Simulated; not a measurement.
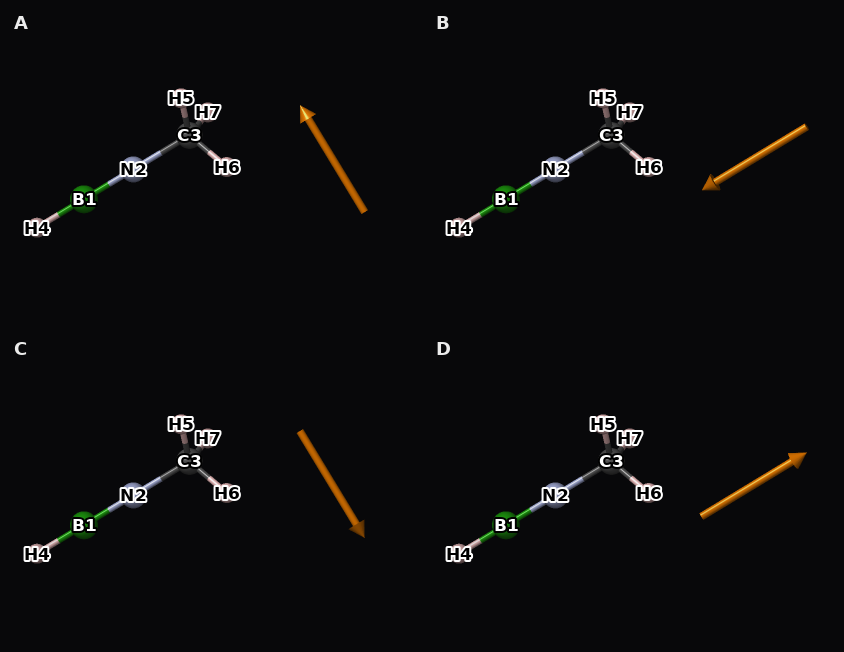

The same molecule four times, each with an arrow. The geometry was computed by an optimisation with PBE0-D4/def2-TZVP. Level of theory: RKS PBE0-D4/def2-TZVP.

> Which arrow points along the dipole moment, from the negative to the positive end?

D. The dipole moment is 0.42 D; it points from the side of H4 to the side of H5, H6, H7 (the outermost atoms at the two ends).

Time and hardware: the PBE0-D4/def2-TZVP vibrational analysis behind this (7 atoms in its input) took 14 s of wall time on 4 threads of Arm Neoverse V1. The host was shared with other jobs. The program was a development build.
